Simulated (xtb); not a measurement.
# C2H10N2Si (SiH2(NHMe)2): GFN1-xTB

What is the vertical ionisation energy of C2H10N2Si (SiH2(NHMe)2) at GFN1-xTB? 

The results are computed with xtb 6.7.1.

9 further runs of the same task are left out: 9 set aside as unsound or not needed.

## (1) The molecule

C2H10N2Si: 15 atoms, total charge 0, spin state singlet. As SMILES, `[H][Si]([H])(NC)NC`. The shape is that of a GFN2-xTB optimisation. This is one conformer, not always the lowest.

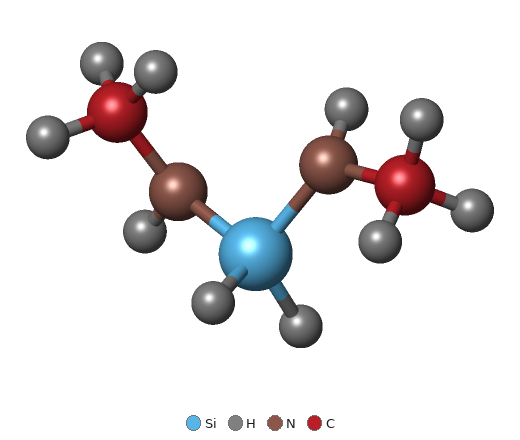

Viewed from a chosen angle; silicon blue, hydrogen grey, nitrogen brown, carbon red.

## (2) Energy and forces at GFN1-xTB

Input file .CHRG:

```
0
```

Input file .UHF:

```
0
```

Input file struc.tmol:

```
$coord
      1.889593843797     -0.409484753945      0.005253438626  si
      2.716178947970     -0.244379382437      2.654441595478  h
      4.099912005466     -0.452362639713     -1.678152387713  h
     -0.238218875270      2.023537631511     -0.323804571455  n
      0.375979909756      4.614767888120      0.245210861931  c
     -1.455826109150      1.896075604405     -1.787850989247  h
     -1.343349610213      5.686941799449      0.639993546627  h
      1.575729231758      4.660083520588      1.913763440931  h
      1.391235270211      5.555964881751     -1.297259190033  h
      0.214257148010     -3.047240067743     -0.894671936443  n
     -2.143950980172     -3.792245695115      0.256757088553  c
      1.248863303981     -4.567940474752     -1.389761283834  h
     -1.870602096245     -4.933980425092      1.964956121647  h
     -3.188345917469     -2.099901464207      0.773597183638  h
     -3.271474969691     -4.889855320082     -1.082435124186  h
$end
```

Started as:

```console
$ xtb --gfn 1 --grad -- struc.tmol > xtb.out 2> xtb.err
```

What it wrote:

```text
* xtb version 6.7.1
[...]
          :  # basis functions                  46          :
[...]
          :  # electrons                        32          :
[...]
          :  Hamiltonian                  GFN1-xTB          :
[...]
          :  net charge                          0          :
          :  unpaired electrons                  0          :
[...]
   *** convergence criteria satisfied after 9 iterations ***
[...]
         ::                     SUMMARY                     ::
         :::::::::::::::::::::::::::::::::::::::::::::::::::::
         :: total energy             -17.931494631548 Eh    ::
         :: gradient norm              0.040651977529 Eh/a0 ::
         :: HOMO-LUMO gap              6.145507827051 eV    ::
         ::.................................................::
         :: SCC energy               -18.131938435934 Eh    ::
         :: -> electrostatic           0.033693792436 Eh    ::
         :: repulsion energy           0.205521643935 Eh    ::
         :: dispersion energy         -0.005077839549 Eh    ::
         :: halogen bond corr.         0.000000000000 Eh    ::
         :: add. restraining           0.000000000000 Eh    ::
         :: total charge              -0.000000000000 e     ::
         :::::::::::::::::::::::::::::::::::::::::::::::::::::
[...]
        16        2.0000           -0.3872864             -10.5386 (HOMO)
        17                         -0.1614432              -4.3931 (LUMO)
[...]
     #   Z sym  total        # sym  WBO       # sym  WBO       # sym  WBO
 ---------------------------------------------------------------------------
     1  14 si   4.638 --     4 n    1.293    10 n    1.292     2 h    0.938
                             3 h    0.937
     2   1 h    0.989 --     1 si   0.938
     3   1 h    0.989 --     1 si   0.937
     4   7 n    3.247 --     1 si   1.293     5 c    0.969     6 h    0.915
     5   6 c    3.978 --     7 h    0.988     9 h    0.987     8 h    0.985
                             4 n    0.969
     6   1 h    0.964 --     4 n    0.915
     7   1 h    1.014 --     5 c    0.988
     8   1 h    1.007 --     5 c    0.985
     9   1 h    1.008 --     5 c    0.987
    10   7 n    3.241 --     1 si   1.292    11 c    0.963    12 h    0.920
    11   6 c    3.976 --    15 h    0.988    13 h    0.987    14 h    0.985
[...]
          | TOTAL ENERGY              -17.931494631548 Eh   |
          | GRADIENT NORM               0.040651977529 Eh/α |
          | HOMO-LUMO GAP               6.145507827051 eV   |
           -------------------------------------------------
[...]
```

Standard error:

```text
normal termination of xtb
```

Run time: 0.029 s. Hardware: 1 thread of Intel Xeon 6975P-C (Granite Rapids), shared host.

## (3) The doublet cation at the same level

Input file struc.xyz:

```xyz
15

Si     0.99993000    -0.21669000     0.00278000
H      1.43734000    -0.12932000     1.40467000
H      2.16958000    -0.23938000    -0.88804000
N     -0.12606000     1.07081000    -0.17135000
C      0.19896000     2.44203000     0.12976000
H     -0.77039000     1.00336000    -0.94609000
H     -0.71087000     3.00940000     0.33867000
H      0.83384000     2.46601000     1.01272000
H      0.73621000     2.94009000    -0.68648000
N      0.11338000    -1.61253000    -0.47344000
C     -1.13453000    -2.00677000     0.13587000
H      0.66087000    -2.41725000    -0.73543000
H     -0.98988000    -2.61095000     1.03981000
H     -1.68720000    -1.11122000     0.40937000
H     -1.73119000    -2.58760000    -0.57280000
```

Started as:

```console
$ xtb --json --grad -c 1 --uhf 1 --gfn 1 -- struc.xyz > xtb.out 2> xtb.err
```

What it wrote:

```text
* xtb version 6.7.1
[...]
          :  # basis functions                  46          :
[...]
          :  # electrons                        31          :
[...]
          :  Hamiltonian                  GFN1-xTB          :
[...]
          :  net charge                          1          :
          :  unpaired electrons                  1          :
[...]
   *** convergence criteria satisfied after 17 iterations ***
[...]
         ::                     SUMMARY                     ::
         :::::::::::::::::::::::::::::::::::::::::::::::::::::
         :: total energy             -17.434483513449 Eh    ::
         :: gradient norm              0.046879501076 Eh/a0 ::
         :: HOMO-LUMO gap              6.691071535405 eV    ::
         ::.................................................::
         :: SCC energy               -17.634927317841 Eh    ::
         :: -> electrostatic           0.100275576734 Eh    ::
         :: repulsion energy           0.205521643941 Eh    ::
         :: dispersion energy         -0.005077839549 Eh    ::
         :: halogen bond corr.         0.000000000000 Eh    ::
         :: add. restraining           0.000000000000 Eh    ::
         :: total charge               1.000000000001 e     ::
         :::::::::::::::::::::::::::::::::::::::::::::::::::::
[...]
        16        1.1903           -0.6045775             -16.4514 (HOMO)
        17                         -0.3586852              -9.7603 (LUMO)
[...]
     #   Z sym  total        # sym  WBO       # sym  WBO       # sym  WBO
 ---------------------------------------------------------------------------
     1  14 Si   4.276 --    10 N    1.136     4 N    1.128     2 H    0.906
                             3 H    0.895
     2   1 H    0.965 --     1 Si   0.906
     3   1 H    0.966 --     1 Si   0.895
     4   7 N    3.201 --     1 Si   1.128     5 C    0.995     6 H    0.896
     5   6 C    3.923 --     4 N    0.995     8 H    0.976     7 H    0.946
                             9 H    0.927
     6   1 H    0.942 --     4 N    0.896
     7   1 H    0.981 --     5 C    0.946
     8   1 H    0.997 --     5 C    0.976
     9   1 H    0.967 --     5 C    0.927
    10   7 N    3.195 --     1 Si   1.136    11 C    0.987    12 H    0.895
    11   6 C    3.923 --    10 N    0.987    14 H    0.978    15 H    0.949
[...]
          | TOTAL ENERGY              -17.434483513449 Eh   |
          | GRADIENT NORM               0.046879501076 Eh/α |
          | HOMO-LUMO GAP               6.691071535405 eV   |
           -------------------------------------------------
[...]
```

Standard error:

```text
normal termination of xtb
```

Wall time 0.033 s (1 thread of Intel Xeon 6975P-C (Granite Rapids), shared host).

## (4) What came out

At GFN1-xTB:

```
                                          quantity          value
                   singlet C2H10N2Si: total energy   -17.93149 Eh
                  singlet C2H10N2Si: dipole moment         1.04 D
                    singlet C2H10N2Si: HOMO energy      -10.54 eV
                    singlet C2H10N2Si: LUMO energy       -4.39 eV
                  singlet C2H10N2Si: HOMO–LUMO gap        6.15 eV
              singlet C2H10N2Si: dispersion energy  -13.33 kJ/mol
       singlet C2H10N2Si: largest force on an atom     1.000 eV/Å
                      doublet cation: total energy   -17.43448 Eh
       doublet cation: HOMO energy (partly filled)      -16.45 eV
                       doublet cation: LUMO energy       -9.76 eV
                 doublet cation: dispersion energy  -13.33 kJ/mol
          doublet cation: largest force on an atom     1.733 eV/Å
vertical ionisation energy (to the doublet cation)      13.524 eV
```

**Reading.** Removing an electron at fixed nuclei costs 13.52 eV (1305 kJ/mol). The largest force (singlet C2H10N2Si) is 1.00 eV/Å: the shape isn't a stationary point for this species at this level. No empirical shift is applied, and without it xTB methods put this difference several eV too high. Mulliken charges (singlet C2H10N2Si) run from -0.41 on N10 to +0.33 on Si1.
